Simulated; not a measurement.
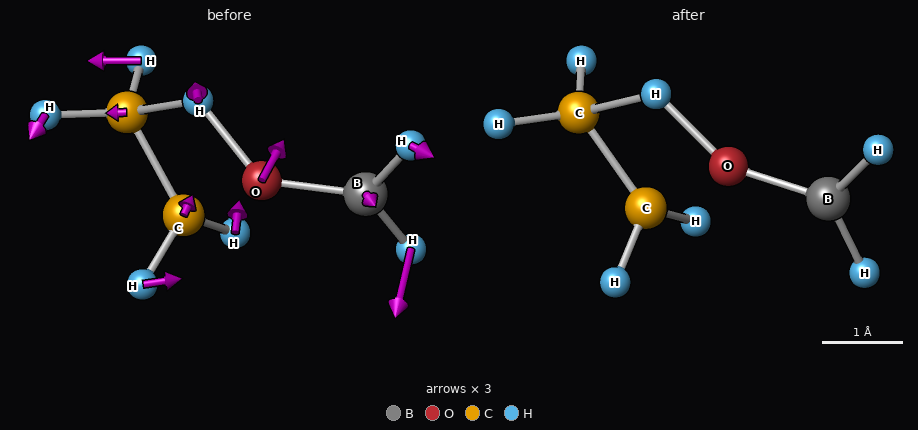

The structure of C$_{2}$H$_{7}$BO before (left) and after (right) a constrained relaxation, at one scale. The purple arrows give the displacements, magnified 3 times.

A ball-and-stick model, seen at a tilt.

The reaction that was planned forms O2–H5 and breaks O2–C3, C4–H5 (atoms numbered from 1 in input order).

Theory: RKS PBE0-D4/def2-SVP.

Input file:
```yaml
crystal:
  periodic: [false, false, false]
  atoms:
    - {symbol: B, position_ang: [-1.191500, 1.132300, -0.997300]}
    - {symbol: O, position_ang: [-0.158200, 0.819000, -0.222400]}
    - {symbol: C, position_ang: [0.672700, -0.595600, -0.247500]}
    - {symbol: C, position_ang: [0.653200, -0.699800, 1.234400]}
    - {symbol: H, position_ang: [0.006000, 0.512500, 1.028900]}
    - {symbol: H, position_ang: [-1.827300, 2.059000, -0.657400]}
    - {symbol: H, position_ang: [-1.477400, 0.505100, -1.951300]}
    - {symbol: H, position_ang: [0.071400, -1.281700, -0.831400]}
    - {symbol: H, position_ang: [1.612400, -0.344300, -0.726500]}
    - {symbol: H, position_ang: [0.028500, -1.480200, 1.642900]}
    - {symbol: H, position_ang: [1.610000, -0.626300, 1.727700]}
basis:
  gaussian: {orbitals: def2-SVP}
hamiltonian: {xc: pbe0, dispersion: d4}
relax: {f_tol: 0.08, max_steps: 120, escape_saddle: false, constraints: [{distance: [1, 4]}, {distance: [1, 2]}, {distance: [3, 4]}]}
```

Question: Summarise the run.

Answer: The optimiser took 8 steps. The atom that moves furthest after the best rigid fit is H7 (0.36 Å). Largest moves by element: H 0.36 Å, O 0.24 Å, C 0.11 Å, B 0.09 Å. Near-neighbour distances that change, for instance: B1–H6 1.174 → 1.210 Å, B1–H7 1.177 → 1.211 Å, B1–O2 1.329 → 1.348 Å, C3–H8 1.083 → 1.097 Å. Among the angles between lasting bonds that change: O2–B1–H7 122.4° → 120.1°, C3–C4–H5 78.3° → 76.2°. Among other motions, groups turn about B1–O2 by about 20°. The run took about 30 core-seconds on a shared host.
